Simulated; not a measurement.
**What SrPdN (built on the sites of a database entry of BaAsPd) distorts into**

Which phase does SrPdN (built on the sites of a database entry of BaAsPd) fall into along its unstable mode, and how much energy does it gain?

Main program and level: unnamed code; DFT PBE+D3(BJ), scalar-relativistic, plane waves, PAW.

The structure was built from a prototype and need not be the compound's stable phase.

## Step 1: Starting point

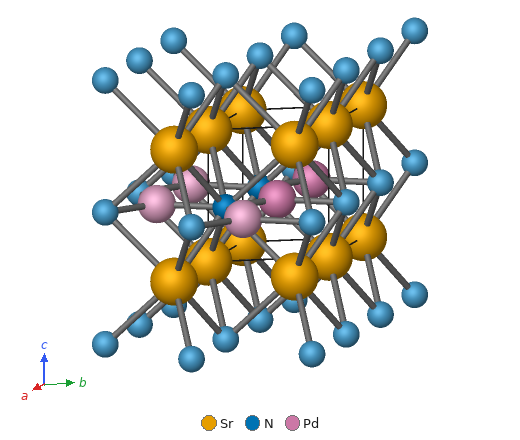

The starting structure, seen slightly off an axis (strontium orange, nitrogen blue, palladium pink). 2×1×1 cells are drawn. Some periodic images of atoms are drawn too.

## Step 2: Response at finite wavevector

The cell comes from relaxations at this level that are not shown. Stability and thermal properties need the whole zone. Linear response on a 3×3×4 q mesh gives force constants as far as a supercell of that size would.

The input, input.yaml:

```yaml
crystal:
  lattice:
    - [3.7707149625, 0.0, 0.0]
    - [-1.8853574812, 3.2655349479, 0.0]
    - [0.0, 0.0, 4.0614150488]
  atoms:
    - { symbol: Sr, position: [0.0, 0.0, 0.0] }
    - { symbol: "N", position: [0.6666666667, 0.3333333333, 0.5] }
    - { symbol: Pd, position: [0.3333333333, 0.6666666667, 0.5] }
kpoints:
  mp_grid: { grid: [15, 15, 12] }
hamiltonian:
  xc: pbe
  dispersion: d3bj
scf:
  occupations: { method: methfessel_paxton, width: 0.2 }
output:
  eigenvalues: true
phonons:
  method: dfpt
  qmesh: [3, 3, 4]
  temperatures: { t_max: 1000, t_step: 50 }
  qpath:
    path:
      - [[0.0, 0.0, 0.0], [0.5, 0.0, 0.0], [0.33333333, 0.33333333, 0.0], [0.0, 0.0, 0.0], [0.0, 0.0, 0.5], [0.5, 0.0, 0.5], [0.33333333, 0.33333333, 0.5], [0.0, 0.0, 0.5]]
      - [[0.5, 0.0, 0.5], [0.5, 0.0, 0.0]]
      - [[0.33333333, 0.33333333, 0.5], [0.33333333, 0.33333333, 0.0]]
    npoints: 10
```

Launch:

```sh
dft run input.yaml --threads 8 --pin off --max-ram 14336MiB --backend cpu --events-out ev --progress --plain --runs-dir out
```

Numbers of over 12 decimals in the logs are rounded to 6 here.

The program printed:

```text
Engine: dft, aarch64-unknown-linux-gnu
Pseudopotentials: kind: paw
Pseudopotential: Sr, paw, valence charge 10, recommended cutoff 420 eV (normal), Sr.paw
Pseudopotential: N, paw, valence charge 5, recommended cutoff 420 eV (normal), N.paw
Pseudopotential: Pd, paw, valence charge 18, recommended cutoff 420 eV (normal), Pd.paw
Functional definition: PBE
  parameter kappa = 0.804
  parameter beta = 0.066725
  exchange = pbe_x(kappa = kappa, mu = beta*pi^2/3)
  correlation = pbe_c(beta = beta)
Crystal: 3 atoms, lattice volume = 50.010 Å³
Basis set: ecut = 420 eV, 985 PW (Γ), exchange–correlation on 54×54×60 points (8 copies of the dense FFT grid, shifted against one another)
Bands: 21, of which v1, the nominal top of the filled ones, is band 17 counted from 1 (16 counted from 0)
Symmetry: 12 space group operations
k-points: 189 of 2700 (time reversal used)
Non-local potential: Sr, projectors of the file, l = 0: 3, l = 1: 2, l = 2: 2
Non-local potential: N, projectors of the file, l = 0: 2, l = 1: 2, l = 2: 1
Non-local potential: Pd, projectors of the file, l = 0: 2, l = 1: 2, l = 2: 2, l = 3: 1
PAW form: soft (Blöchl's): semilocal exchange-correlation on the pseudo side does not see the compensation charge
PAW one-centre angular grid: Sr, 110 points (default); XC on 64 Gauss nodes
PAW one-centre angular grid: N, 110 points (default); XC on 64 Gauss nodes
PAW one-centre angular grid: Pd, 590 points (default); XC on 64 Gauss nodes
Initial density: superposition of atomic densities (neutral atoms: chi_scale 0, normalization atom), corrected by the library's trained network
Initial wavefunctions: pseudopotential atomic-orbital guess
Functional: x = pbe(κ = 0.804, μ = 0.219515), c = pbe(β = 0.066725)
SCF iter   1: F=—  HF=-10902.337654 eV  |F-HF|=—  |Δ(HF+E_count)|=         —  Δρ=8.60e-3  dr2=5.19e-2  ethr=1.77e-3  ⟨swp⟩=6.1  Hψ=20812  notcnv=0
preconditioner: auto → Kerker (q_TF=auto, 2.546 Å⁻¹)  [metal: Δε(μ)=0.013 eV  Ē_g=11.130 eV  σ=0.200 eV  W_gap=0.05  n_scr=20 (ndim 8)  ℏωp=25.2 eV  f_vac=0.000  D(μ)=1.50/eV (n_scr^D=8)]
SCF iter   2: F=—  HF=-10902.333435 eV  |F-HF|=—  |Δ(HF+E_count)|=   4.22e-3  S|Δr|=    0.00e0  Δρ=3.70e-3  dr2=8.45e-3  ethr=1.57e-4  ⟨swp⟩=1.1  Hψ=5511  notcnv=0
SCF iter   3: F=—  HF=-10902.331862 eV  |F-HF|=—  |Δ(HF+E_count)|=   1.57e-3  S|Δr|=    0.00e0  Δρ=1.19e-3  dr2=1.87e-3  ethr=2.56e-5  ⟨swp⟩=2.0  Hψ=5967  notcnv=0
SCF iter   4: F=—  HF=-10902.331471 eV  |F-HF|=—  |Δ(HF+E_count)|=   3.91e-4  S|Δr|=    0.00e0  Δρ=4.72e-4  dr2=2.93e-4  ethr=5.66e-6  ⟨swp⟩=1.7  Hψ=4642  notcnv=0
SCF iter   5: F=—  HF=-10902.331396 eV  |F-HF|=—  |Δ(HF+E_count)|=   7.58e-5  S|Δr|=    0.00e0  Δρ=1.37e-4  dr2=1.04e-5  ethr=8.87e-7  ⟨swp⟩=2.6  Hψ=5748  notcnv=0
SCF iter   6: F=—  HF=-10902.331391 eV  |F-HF|=—  |Δ(HF+E_count)|=   4.88e-6  S|Δr|=    0.00e0  Δρ=3.54e-5  dr2=9.90e-7  ethr=3.16e-8  ⟨swp⟩=2.1  Hψ=5881  notcnv=0
SCF iter   7: F=—  HF=-10902.331389 eV  |F-HF|=—  |Δ(HF+E_count)|=   1.27e-6  S|Δr|=    0.00e0  Δρ=1.06e-5  dr2=8.27e-8  ethr=3.00e-9  ⟨swp⟩=2.0  Hψ=5843  notcnv=0
SCF iter   8: F=—  HF=-10902.331389 eV  |F-HF|=—  |Δ(HF+E_count)|=   2.37e-8  S|Δr|=    0.00e0  Δρ=3.73e-6  dr2=6.56e-9  ethr=2.51e-10  ⟨swp⟩=2.3  Hψ=6243  notcnv=0
SCF iter   9: F=—  HF=-10902.331389 eV  |F-HF|=—  |Δ(HF+E_count)|=   1.49e-9  S|Δr|=    0.00e0  Δρ=8.69e-7  dr2=4.12e-10  ethr=1.99e-11  ⟨swp⟩=2.4  Hψ=6437  notcnv=0
SCF iter  10: F=—  HF=-10902.331389 eV  |F-HF|=—  |Δ(HF+E_count)|=  1.27e-10  S|Δr|=    0.00e0  Δρ=2.29e-7  dr2=3.02e-11  ethr=1.25e-12  ⟨swp⟩=2.2  Hψ=5980  notcnv=0
SCF iter  11: F=-10902.331389 eV  HF=-10902.331389 eV  |F-HF|=1.82e-12  |Δ(HF+E_count)|=  5.46e-12  S|Δr|=    0.00e0  Δρ=6.29e-8  dr2=3.00e-12  ethr=1.00e-12  ⟨swp⟩=6.7  Hψ=18104  notcnv=0
the search or the solves at the SCF's close seem to have found levels that the self-consistency loop had missed (the run counts 2). By its estimate they hold under 1e-12 electrons; where the run keeps them, the occupations were computed again with them
SCF 1 converged in 11 iterations: F = -10902.331389 eV  dr2 = 3.00e-12
  greatest PAW one-centre occupation: 0.999 electrons in one spin orbital (limit 2), on the Pd atom at site 2 (counted from 0), in its partial waves of l = 0
phonons: the bands overlap, so this run is a metal and interpolates without the dipole-dipole term. If the crystal is really an insulator or semiconductor, its LO-TO splitting is missing
NSCF: frozen V_eff on 189 k-points
WARN: eigensolver did not converge in 23 slots of this pass, the one above among them; of largest residual over every band (k=30): 1 band(s) unlocked (lowest unlocked band 20, counted from 0; max residual 7.45e-3 eV among the unlocked bands, 7.45e-3 eV over every band); of lowest unlocked band (k=28): band 20
NSCF: frozen V_eff on 448 k-points
DFPT response loops at q = (0, 0, 0) (fractional): preconditioner auto → Kerker (q_TF=auto, 2.546 Å⁻¹) (partly filled bands, converged f_vac=0.000); β = 1.00, the filter's whole step (`scf.mixing.beta` (0.50) is not read by the response loops under this deck's `scf.mixing.preconditioner`; to damp them name `kerker` or `kerker_dos`, under which they read `scf.mixing.beta`, and type it under 1.00, their step now; both keys bind the ground state too); Broyden in place of MSR1
NSCF: frozen V_eff on 1536 k-points
DFPT response loops at q = (0, 0, 0.25) (fractional): mixed as the last ones told, above
NSCF: frozen V_eff on 896 k-points
DFPT response loops at q = (0, 0, -0.5) (fractional): mixed as the last ones told, above
NSCF: frozen V_eff on 1680 k-points
DFPT response loops at q = (0, 0.333333, 0) (fractional): mixed as the last ones told, above
NSCF: frozen V_eff on 2880 k-points
DFPT response loops at q = (0, 0.333333, 0.25) (fractional): mixed as the last ones told, above
NSCF: frozen V_eff on 1680 k-points
DFPT response loops at q = (0, 0.333333, -0.5) (fractional): mixed as the last ones told, above
NSCF: frozen V_eff on 1680 k-points
DFPT response loops at q = (0.333333, 0.333333, 0) (fractional): mixed as the last ones told, above
NSCF: frozen V_eff on 2880 k-points
DFPT response loops at q = (0.333333, 0.333333, 0.25) (fractional): mixed as the last ones told, above
NSCF: frozen V_eff on 1680 k-points
DFPT response loops at q = (0.333333, 0.333333, -0.5) (fractional): mixed as the last ones told, above
SCF converged after 11 iterations
Stability not checked: this state was not tested for a lower state beside it, because cold or Methfessel-Paxton smearing, or corrected tetrahedra, fill the levels in a way that the test cannot read (fill_not_monotonic; see scf.lower_state_search)
Free energy (F): -10902.331389 eV
Harris-Foulkes:  -10902.331389 eV  (|F-HF|=1.82e-12)
Internal energy: -10902.331174 eV  (E = F + TS)
E sigma→0 (E₀):  -10902.331336 eV
Entropy (-TS):   -0.000215 eV (-0.072 meV/atom)
Fermi energy:    13.000786 eV
Step filling:    the computed levels leave a gap of 0.0096 eV = 0.0 smearing widths at the electron count; against every level under it full and every level over it empty, smearing changes F+E_penalty+E_count by -0.929 meV and its σ→0 estimate by -0.875 meV
--- Per-component energies (eV) ---
  E_band       = -280.282856
  E_kinetic    = 890.108824
  E_local      = -3274.424489  (includes V_loc(G=0)·N_el)
  E_nonlocal   = 464.964986
  E_hartree    = 1239.743963
  E_xc         = -402.952973
  E_vxc        = -451.240217  (∫ρ·V_xc dr)
  E_paw        = -6571.832978  (= ΣΔE_a)
  E_vpaw       = -389.180184  (= ΣTr[D̂ρ^β])
  E_aug_tail   = 0.000303  (compensation charges beyond the density's cutoff)
  E_ewald      = -3246.832297
  E_disp       = -1.106513  (pairwise vdW)
  E_smearing   = -0.000215  (= −TS)
  E_closure    = 0.000000  (closes the sum)
  Σ components = -10902.331389   (vs F -10902.331389, Δ=0.00e0)
--- Band table (eV; the first three rows and the last of 189) ---
  k-point 0: bands = [... 13 lower, 10.2891, 11.3962, 13.4128, 14.4407, 14.4407, 15.7551, 17.7057, 17.7057]
  k-point 1: bands = [... 13 lower, 10.2825, 11.2917, 13.5544, 14.4626, 14.4626, 15.7818, 17.6686, 17.6686]
  k-point 2: bands = [... 13 lower, 10.2616, 11.0605, 13.9140, 14.5253, 14.5253, 15.8373, 17.6013, 17.6013]
  k-point 188: bands = [... 13 lower, 10.7281, 10.7580, 11.1908, 12.4894, 14.6443, 17.7319, 18.3801, 19.0805]
--- Phonons (Γ-DFPT): 6 representative perturbations + reference (Σ response iterations 20) ---
  ASR residual: 3.963e-5 → 0.000e0 eV/Å²; symmetrization residual: 6.576e-6 eV/Å²
  pairwise dispersion correction: d3bj (s6 = 1.0, s8 = 0.7875, a1 = 0.4289, a2_bohr = 4.4407), with the weights of each atom's references fixed at the reference crystal's, and the forces and stress that the weights' published response gives there kept as a pressure on the atom's counted neighbours (hamiltonian.dispersion)
  ASR residual per site (eV/Å²): 3.96e-5 2.74e-5 3.68e-5
  Γ frequencies (cm⁻¹): -69.59 0.00 0.00 0.00 121.53 121.53 183.23 315.77 315.77
--- Phonons (arbitrary-q DFPT): 9 irreducible q on the 3×3×4 mesh ---
  q = [0.0000, 0.0000, 0.0000] (star 1, of the zone-centre solve; hermiticity 1.82e-6, symmetrization 2.14e-10): -69.59 -0.00 0.00 0.00 121.53 121.53 183.23 315.77 315.77
  q = [0.0000, 0.0000, 0.2500] (star 2, 6 solved perturbations in 3276 linear systems a pass and spin channel, the states on 768 of 2700 k-point pairs; hermiticity 1.81e-6, symmetrization 2.89e-9): 46.09 46.09 71.91 112.17 112.17 130.76 175.89 314.14 314.14
  q = [0.0000, 0.0000, -0.5000] (star 1, 6 solved perturbations in 1911 linear systems a pass and spin channel, the states on 448 of 2700 k-point pairs; hermiticity 7.94e-7, symmetrization 2.74e-9): 85.37 85.37 85.88 85.88 139.66 140.39 194.34 312.05 312.05
  q = [0.0000, 0.3333, 0.0000] (star 6, 9 solved perturbations on 840 of 2700 k-point pairs; hermiticity 1.62e-6, symmetrization 4.10e-10): -102.66 -34.02 82.04 96.51 135.22 156.60 162.99 293.74 339.77
  q = [0.0000, 0.3333, 0.2500] (star 12, 9 solved perturbations on 1440 of 2700 k-point pairs; hermiticity 1.76e-6, symmetrization 3.22e-10): -12.23 35.48 66.08 123.05 123.75 150.79 179.64 289.19 339.94
  q = [0.0000, 0.3333, -0.5000] (star 6, 9 solved perturbations on 840 of 2700 k-point pairs; hermiticity 2.37e-6, symmetrization 2.72e-10): 48.87 60.38 75.97 101.58 137.74 172.38 191.29 285.80 340.21
  q = [0.3333, 0.3333, 0.0000] (star 2, 6 solved perturbations in 3486 linear systems a pass and spin channel, the states on 840 of 2700 k-point pairs; hermiticity 1.56e-6, symmetrization 1.73e-7): -129.05 -45.51 32.03 117.91 132.66 144.00 180.75 320.03 370.94
  q = [0.3333, 0.3333, 0.2500] (star 4, 6 solved perturbations in 5976 linear systems a pass and spin channel, the states on 1440 of 2700 k-point pairs; hermiticity 8.14e-7, symmetrization 1.16e-7): -89.07 -85.06 81.49 101.47 148.39 163.40 174.02 318.25 365.45
  q = [0.3333, 0.3333, -0.5000] (star 2, 6 solved perturbations in 3486 linear systems a pass and spin channel, the states on 840 of 2700 k-point pairs; hermiticity 1.05e-6, symmetrization 2.10e-7): -106.49 30.75 75.90 120.19 167.16 167.77 174.28 316.55 360.16
  sum rule: each row above includes the acoustic sum rule's correction from the zone centre's row sums; it moved no ω² by more than (0.73 cm⁻¹)²
  mesh force constants: q→R imaginary residual 0.00e0; ASR residual 3.963e-5 → 0.000e0 eV/Å²; symmetrization residual 6.217e-15 eV/Å²
  interpolated dispersion: 93 rows × 9 modes
  density of states and harmonic sums: on the 21×21×16 q-mesh, interpolated from the force constants of a 3×3×4 supercell (no non-analytic term)
  largest difference from the sums on the solved wave vectors: F 6.49e-3 eV, S 7.50e-6 and C_V 8.46e-7 eV/K
  zero-point energy: 0.082231 eV/cell   skipped modes (ω ≤ 0): 486, of them read as no rigid motion or as one in doubt: 483 (1.169e0 modes/cell left out, lowest -129.05 cm⁻¹)   left out of the sums: 1.30e-1 of the cell's modes: C_V's classical limit lies that fraction below 3 k_B per atom; for a crystal, a wire or a layer, F and S can be off by more, and a phonons.interpolated_qmesh denser along its periods is the remedy for the sampling
```

Run time: 9.1 min. Hardware: 8 threads of Arm Neoverse V2, shared host; peak memory 3.4 GiB; 70 min of CPU time.

This step gave:

| Item | Value |
| --- | --- |
| volume per atom | 16.67 Å³ |
| gap on the k-mesh | 0 eV |
| sum-rule residual before enforcement | 3.96e-5 eV/Å² |
| lowest frequency on the path | -129.0 cm⁻¹ |
| point group | -6m2 |
| highest frequency on the path or at a solved wavevector | 370.9 cm⁻¹ |
| highest optical mode at the zone centre (no LO-TO term) | 315.8 cm⁻¹ |
| lowest optical zone-centre mode | -69.59 cm⁻¹ |
| lowest mode on the q mesh (acoustic modes at Γ apart) | -129.1 cm⁻¹ |

Frequencies (cm⁻¹) solved at each irreducible wavevector; negative means imaginary. Frequencies by wavevector, by row:

| q in reciprocal lattice units | star | mode 1 | mode 2 | mode 3 | mode 4 | mode 5 | mode 6 | mode 7 | mode 8 | mode 9 |
| --- | --- | --- | --- | --- | --- | --- | --- | --- | --- | --- |
| 0 0 0 | 1 | -69.6 | 0 | 0 | 0 | 121.5 | 121.5 | 183.2 | 315.8 | 315.8 |
| 0 0 0.25 | 2 | 46.1 | 46.1 | 71.9 | 112.2 | 112.2 | 130.8 | 175.9 | 314.1 | 314.1 |
| 0 0 -0.5 | 1 | 85.4 | 85.4 | 85.9 | 85.9 | 139.7 | 140.4 | 194.3 | 312.1 | 312.1 |
| 0 0.3333 0 | 6 | -102.7 | -34 | 82 | 96.5 | 135.2 | 156.6 | 163 | 293.7 | 339.8 |
| 0 0.3333 0.25 | 12 | -12.2 | 35.5 | 66.1 | 123 | 123.8 | 150.8 | 179.6 | 289.2 | 339.9 |
| 0 0.3333 -0.5 | 6 | 48.9 | 60.4 | 76 | 101.6 | 137.7 | 172.4 | 191.3 | 285.8 | 340.2 |
| 0.3333 0.3333 0 | 2 | -129.1 | -45.5 | 32 | 117.9 | 132.7 | 144 | 180.8 | 320 | 370.9 |
| 0.3333 0.3333 0.25 | 4 | -89.1 | -85.1 | 81.5 | 101.5 | 148.4 | 163.4 | 174 | 318.2 | 365.4 |
| 0.3333 0.3333 -0.5 | 2 | -106.5 | 30.8 | 75.9 | 120.2 | 167.2 | 167.8 | 174.3 | 316.6 | 360.2 |

Interpolated from a 3×3×4 q mesh. The phonon branches at the labelled points (cm⁻¹):

| point | branch 1 | branch 2 | branch 3 | branch 4 | branch 5 | branch 6 | branch 7 | branch 8 | branch 9 |
| --- | --- | --- | --- | --- | --- | --- | --- | --- | --- |
| Γ | -70 | 0 | 0 | 0 | 122 | 122 | 183 | 316 | 316 |
| M | -117 | -53 | 86 | 104 | 136 | 143 | 178 | 299 | 356 |
| K | -129 | -46 | 32 | 118 | 133 | 144 | 181 | 320 | 371 |
| Γ | -70 | 0 | 0 | 0 | 122 | 122 | 183 | 316 | 316 |
| A | 85 | 85 | 86 | 86 | 140 | 140 | 194 | 312 | 312 |
| L | 23 | 57 | 58 | 106 | 116 | 174 | 199 | 288 | 357 |
| H | -106 | 31 | 76 | 120 | 167 | 168 | 174 | 316 | 360 |
| A | 85 | 85 | 86 | 86 | 140 | 140 | 194 | 312 | 312 |
| jump to L | 23 | 57 | 58 | 106 | 116 | 174 | 199 | 288 | 357 |
| M | -117 | -53 | 86 | 104 | 136 | 143 | 178 | 299 | 356 |
| jump to H | -106 | 31 | 76 | 120 | 167 | 168 | 174 | 316 | 360 |
| K | -129 | -46 | 32 | 118 | 133 | 144 | 181 | 320 | 371 |

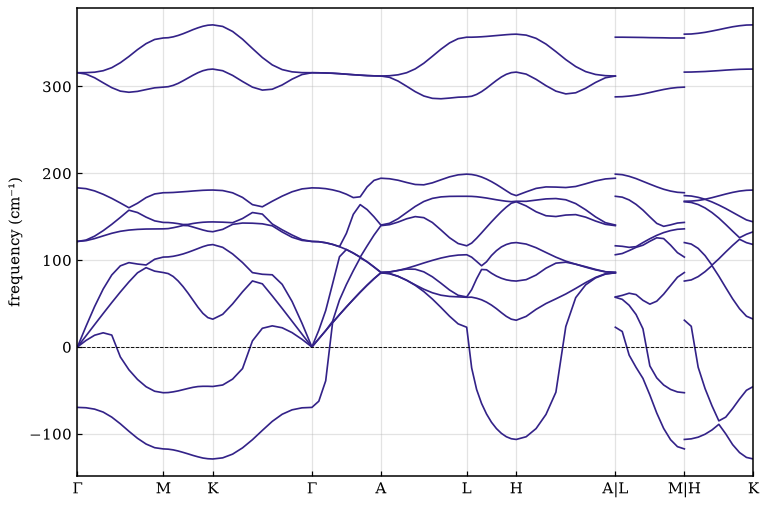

Phonon branches along the path.

Symmetry leaves 9 wavevectors to solve. The lowest mode among them, the acoustic zeros apart, lies at q = (0.333, 0.333, 0) and is imaginary, 129.1i cm⁻¹, so the energy falls along it.

## Step 3: The mode frozen in, largest atomic shift 0 Å

The mode followed lies at q = (0.333, 0.333, 0) with frequency 129.0i cm⁻¹, the softest among the wavevectors solved. At small amplitude the distorted cell has space group no. 150 by a symmetry search on the positions. The undistorted cell that holds it gives the zero of energy on the same k mesh.

System of this step: SrPdN (built on the sites of a database entry of BaAsPd). The structure is hexagonal, space group P-6m2 (No. 187). The conventional cell has a = 3.771 Å, b = 3.771 Å, c = 4.061 Å, α = 90.00°, β = 90.00°, γ = 120.00°. Nearest to Sr lie 6 Pd at 2.98 Å and 6 N at 2.98 Å. Nearest to N lie 3 Pd at 2.18 Å and 6 Sr at 2.98 Å. Pd has 3 N at 2.18 Å nearest. Farther neighbours and most contacts between anions are not listed.

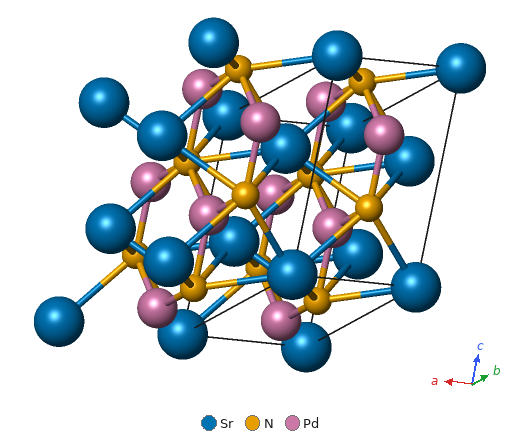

The cell of this step (strontium blue, nitrogen orange, palladium pink). 2×1×1 cells are drawn. Some periodic images of atoms are drawn too.

The input, input.yaml:

```yaml
crystal:
  lattice:
    - [0.0, 0.0, -4.0614150488]
    - [-5.6560724437, -3.2655349479, 0.0]
    - [-5.6560724437, 3.2655349479, 0.0]
  atoms:
    - { symbol: Sr, position: [1.0, 0.6666666667, 0.6666666667] }
    - { symbol: Sr, position: [1.0, 0.3333333333, 0.3333333333] }
    - { symbol: Sr, position: [1.0, 1.0, 0.0] }
    - { symbol: "N", position: [0.5, 0.3333333333, 0.6666666667] }
    - { symbol: "N", position: [0.5, 0.0, 0.3333333333] }
    - { symbol: "N", position: [0.5, 0.6666666667, 1.0] }
    - { symbol: Pd, position: [0.5, 0.3333333333, 0.0] }
    - { symbol: Pd, position: [0.5, 0.0, 0.6666666667] }
    - { symbol: Pd, position: [0.5, 0.6666666667, 0.3333333333] }
kpoints:
  mp_grid: { grid: [10, 6, 6] }
hamiltonian:
  xc: pbe
  dispersion: d3bj
scf:
  occupations: { method: methfessel_paxton, width: 0.2 }
output:
  forces: true
  stress: true
  eigenvalues: true
```

The program printed:

```text
[...]
Crystal: 9 atoms, lattice volume = 150.030 Å³
Basis set: ecut = 420 eV, 2917 PW (Γ), exchange–correlation on 60×90×90 points (8 copies of the dense FFT grid, shifted against one another)
Bands: 60, of which v1, the nominal top of the filled ones, is band 50 counted from 1 (49 counted from 0)
Symmetry: 36 space group operations
[...]
k-point 0: bands = [... 46 lower, 11.3997, 13.1426, 13.1426, 13.4135, 14.4417, 14.4417, 15.7543, 16.2012, ... 6 higher]
  k-point 1: bands = [... 46 lower, 11.5731, 12.9675, 13.0119, 13.4085, 14.2898, 14.4993, 15.7827, 16.4250, ... 6 higher]
  k-point 2: bands = [... 46 lower, 12.2001, 12.5609, 12.8241, 13.0069, 13.7621, 15.0846, 15.8906, 15.8958, ... 6 higher]
  k-point 41: bands = [... 46 lower, 12.0316, 12.0316, 12.6413, 12.6413, 12.6413, 14.2843, 14.2843, 14.2843, ... 6 higher]
[key lines of the parts left out:]
SCF converged after 8 iterations
Free energy (F): -32707.000016 eV
Fermi energy:    13.012728 eV
P = ⅓ Tr σ = -0.0413 GPa (-0.413 kbar)
```

Wall time 3.9 s (8 threads); peak memory 0.74 GiB; 29 s of CPU time.

This run has no spin polarisation although its electron count is odd.

This step gave:

```yaml
pressure: -0.04126 GPa
energy_from_the_undistorted_cell: 0 meV/atom
```

[end of part 1 of 3]

[Logs are printed without paths, hosts, clocks, repeated set-up lines and the standing remarks that a program may print on its own settings, such as how far it seeks lower states.]

[Hosts, paths, dates, database ids (printed as entryN), source tags and the programs' standing remarks are cut or masked in the printed files.]
